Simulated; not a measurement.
# CH7Al: geometry relaxation (part 2 of 2)

CH7Al; RKS PBE/cc-pVDZ. The input holds or restrains some coordinates. It belongs to a series of runs on one base structure; here: pulled along the bonds that form and break, towards end A.

Geometry of the input (Å):
```
Al 0.0000  0.0000  0.0000
C  0.0000  0.0000  2.3200
H  -0.9996  -0.3092  2.6905
H  0.7676  -0.7111  2.6905
H  0.2320  1.0203  2.6905
H  1.3510  0.0000  -0.7800
H  -1.3510  0.0000  -0.7800
H  -0.2382  -1.7490  0.5865
H  -0.1900  -1.3947  1.5677
```

## Trajectory as extended XYZ (Å, eV, eV/Å), 8 frames, from step=1 to step=8
```
9
Properties=species:S:1:pos:R:3:forces:R:3 step=1 energy=-7739.26826
Al    0.0000    0.0000    0.0000   -0.1446  -0.6019   2.3778
C     0.0000    0.0000    2.3200   -0.0702   0.7750  -1.2039
H    -0.9996   -0.3092    2.6905   -0.0559   0.1871   0.2022
H     0.7676   -0.7111    2.6905    0.2199   0.2012   0.3099
H     0.2320    1.0203    2.6905    0.0128  -0.1089   0.2024
H     1.3510    0.0000   -0.7800    0.6156   0.0147  -0.0406
H    -1.3510    0.0000   -0.7800   -0.6085   0.2034  -0.0679
H    -0.2382   -1.7490    0.5865   -0.0244  -0.5134   1.6203
H    -0.1900   -1.3947    1.5677    0.0554  -0.1572  -3.4001
9
Properties=species:S:1:pos:R:3:forces:R:3 step=2 energy=-7739.99300
Al    0.0168    0.1555    0.0498   -0.3585  -0.8355   2.0095
C     0.0102    0.0836    2.2920   -0.2839  -1.4983  -1.1284
H    -0.9898   -0.2984    2.6865    0.5686   0.6156  -0.4052
H     0.7607   -0.6940    2.6857   -0.3720   0.9919  -0.4744
H     0.2363    1.0401    2.7007    0.2770   1.3287   0.9190
H     1.3559    0.0020   -0.7784    0.3777   0.1006  -0.0056
H    -1.3516    0.0041   -0.7765   -0.1138   0.2322   0.1197
H    -0.2594   -1.9079    0.6971   -0.0442  -0.2490   0.4965
H    -0.2073   -1.5288    1.4289   -0.0508  -0.6862  -1.5310
9
Properties=species:S:1:pos:R:3:forces:R:3 step=3 energy=-7740.01854
Al    0.0309    0.3067    0.1220   -0.4077  -1.4925   0.8078
C     0.0206    0.1684    2.2507   -0.5814  -3.2084  -0.6072
H    -0.9709   -0.2799    2.6686    0.8712   1.0501  -0.7420
H     0.7469   -0.6643    2.6643   -0.5288   1.5246  -0.8935
H     0.2436    1.0782    2.7240    0.3873   1.8570   1.2490
H     1.3558    0.0055   -0.7750    0.0331   0.3720   0.2693
H    -1.3441    0.0095   -0.7692    0.3024   0.4916   0.4283
H    -0.2800   -2.0611    0.7466   -0.2546  -1.7375  -2.6260
H    -0.2309   -1.7067    1.3536    0.1785   1.1431   2.1143
9
Properties=species:S:1:pos:R:3:forces:R:3 step=4 energy=-7740.32560
Al    0.0266    0.3459    0.1901   -0.0886  -1.3930  -0.1943
C     0.0233    0.2144    2.2078   -0.2825  -1.8494   0.5476
H    -0.9509   -0.2279    2.6252    0.5063   0.8388  -0.5858
H     0.7424   -0.6002    2.6110   -0.2686   1.1180  -0.7437
H     0.2497    1.1226    2.7550    0.1163   0.7329   0.4853
H     1.3451    0.0417   -0.7429   -0.0420   0.4199   0.3832
H    -1.3114    0.0539   -0.7267    0.1001   0.4703   0.3801
H    -0.3049   -2.2540    0.7509   -0.2559  -1.8141  -2.4298
H    -0.2481   -1.8401    1.3152    0.2149   1.4768   2.1574
9
Properties=species:S:1:pos:R:3:forces:R:3 step=5 energy=-7740.69306
Al    0.0066    0.1950    0.2157    0.0348  -0.3232  -0.1556
C     0.0128    0.2051    2.2082   -0.1579  -1.3057   0.5261
H    -0.9632   -0.1613    2.6464    0.2951   0.4725  -0.3395
H     0.7504   -0.5482    2.6387   -0.1935   0.6794  -0.4327
H     0.2481    1.1739    2.6570    0.0905   0.5186   0.2441
H     1.3746    0.0546   -0.6441   -0.0486   0.1006   0.1575
H    -1.3645    0.1998   -0.6398    0.0108   0.1193   0.1184
H    -0.2729   -2.4508    0.7671   -0.0911  -1.0542  -0.8083
H    -0.2202   -1.8119    1.1366    0.0600   0.7927   0.6899
9
Properties=species:S:1:pos:R:3:forces:R:3 step=6 energy=-7740.71590
Al    0.0071    0.2025    0.2199   -0.0591  -0.2915  -0.1736
C     0.0123    0.2048    2.1965   -0.1203  -0.9752   0.6500
H    -0.9656   -0.1471    2.6311    0.2298   0.3843  -0.2680
H     0.7514   -0.5413    2.6209   -0.1412   0.5461  -0.3476
H     0.2527    1.1759    2.6500    0.0588   0.3850   0.1624
H     1.3647    0.0668   -0.6242    0.1200   0.0766   0.0342
H    -1.3599    0.2218   -0.6289   -0.0562   0.1079   0.0637
H    -0.2622   -2.4802    0.7722   -0.0658  -1.1286  -0.8536
H    -0.2287   -1.8470    1.1482    0.0339   0.8953   0.7324
9
Properties=species:S:1:pos:R:3:forces:R:3 step=7 energy=-7740.72273
Al    0.0145    0.1716    0.2262   -0.0895  -0.2726  -0.0468
C    -0.0011    0.1099    2.1955    0.2104   0.8957   0.0170
H    -0.9799   -0.1392    2.6501    0.0661  -0.1154   0.0435
H     0.8330   -0.4683    2.6430   -0.1221  -0.0449   0.0513
H     0.2008    1.1869    2.4572   -0.0557  -0.2522   0.1684
H     1.4045    0.1404   -0.5776    0.0504  -0.0043  -0.0065
H    -1.3606    0.3589   -0.5833   -0.0321   0.0204  -0.0297
H    -0.2893   -2.5123    0.7368   -0.1156  -1.4554  -1.4493
H    -0.2502   -1.9915    1.2378    0.0881   1.2287   1.2520
9
Properties=species:S:1:pos:R:3:forces:R:3 step=8 energy=-7740.75489
Al    0.0129    0.1688    0.2162   -0.0043  -0.0949  -0.0984
C     0.0117    0.1520    2.1889    0.0210   0.3354   0.2364
H    -0.9522   -0.1860    2.6223   -0.0076  -0.0064  -0.0012
H     0.8298   -0.4596    2.6215    0.0235  -0.0131  -0.0026
H     0.1752    1.1895    2.5626   -0.0056   0.0001   0.0161
H     1.4020    0.0983   -0.5932    0.0158  -0.0151   0.0013
H    -1.3595    0.3407   -0.6053   -0.0197   0.0001   0.0055
H    -0.3189   -2.5113    0.7695   -0.2236  -1.4579  -1.2338
H    -0.2293   -1.9361    1.2032    0.2005   1.2518   1.0766
```

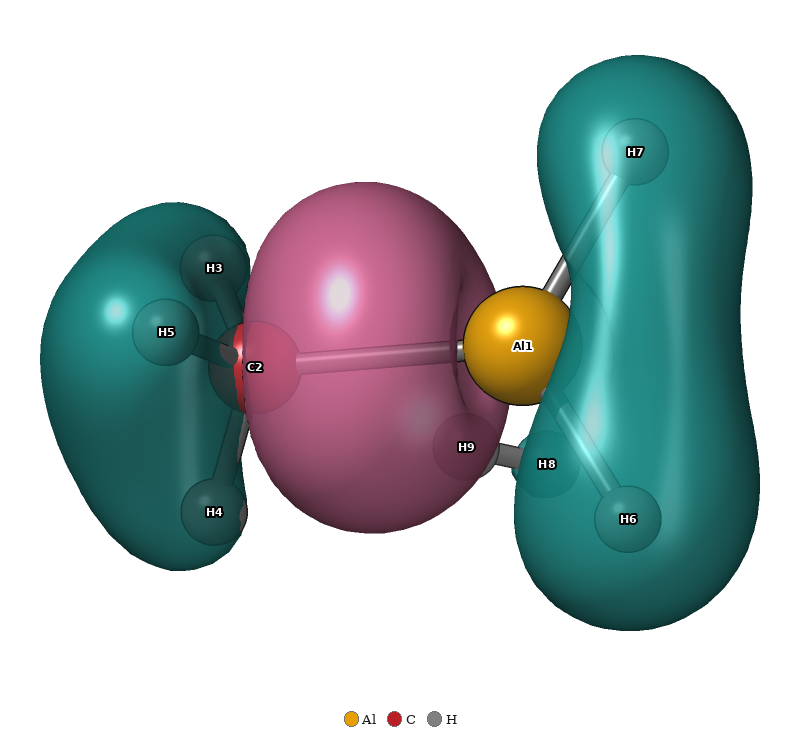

Fig. 1: One frontier orbital at ±0.1 Å⁻³ᐟ² (teal and pink are the two phases), seen from the side. The HOMO, at −6.72 eV. Its weight (Hirshfeld) is mainly on C2 (45 %), Al1 (25 %) and H6 (10 %).

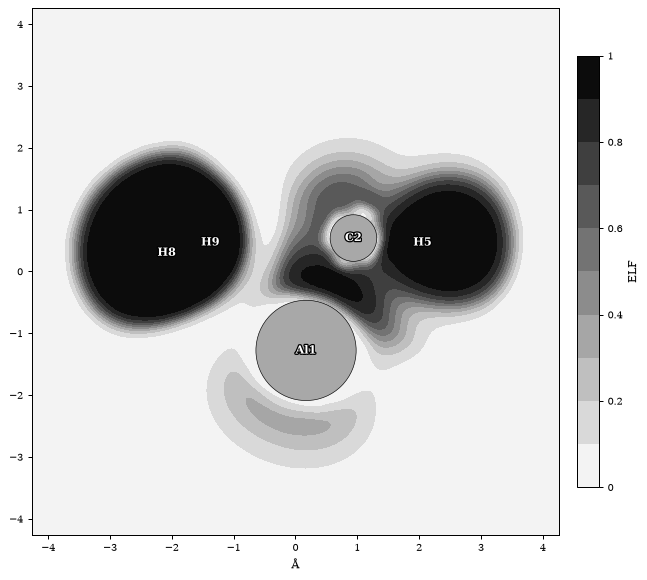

Fig. 2: Electron localisation function on the plane of atoms Al1, C2 and H5. Grey discs, where drawn, cover atomic cores. Atoms in the plane: Al, C and H. H–H (0.73 Å): the ELF is about 1 at the midpoint; a covalent bond by its length. C–H (1.11 Å): the ELF climbs to about 1 towards the hydrogen, as it does in any bond to H (a covalent bond by its length).

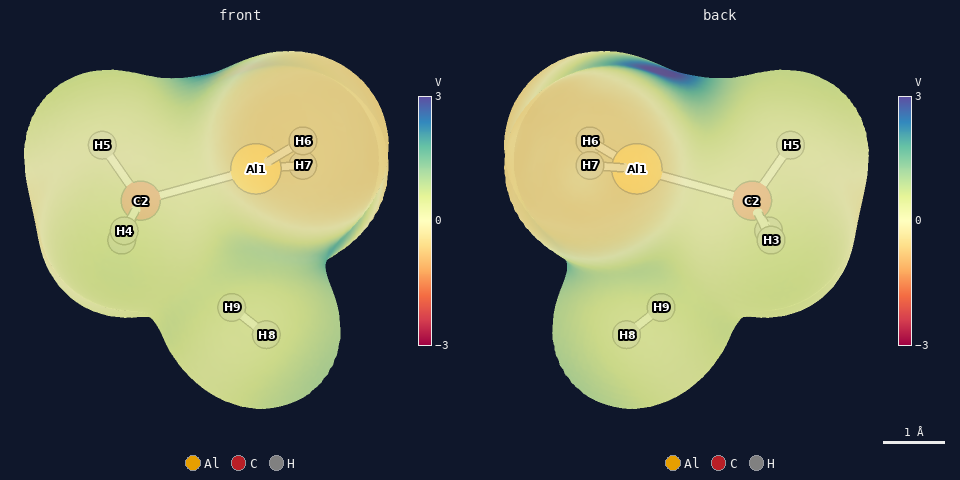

Fig. 3: The molecular electrostatic potential painted on the density surface at 0.002 e/bohr³, seen face on and from behind; red is negative and blue positive. A positive charge is drawn to the negative regions and a negative charge to the positive ones.

## Summary

| quantity | value |
| --- | --- |
| outcome | converged under the restraints of the input |
| total energy | −7740.7549 eV |
| mean-field energy | −7740.7549 eV |
| largest force (length of the vector) at the end, held atoms and coordinates included | 1.923 eV/Å |
| wall time | 14 s |
| peak memory | 0.12 GiB |

Hardware: one thread of Arm Neoverse V1. The host was shared with other jobs. The program was a development build.
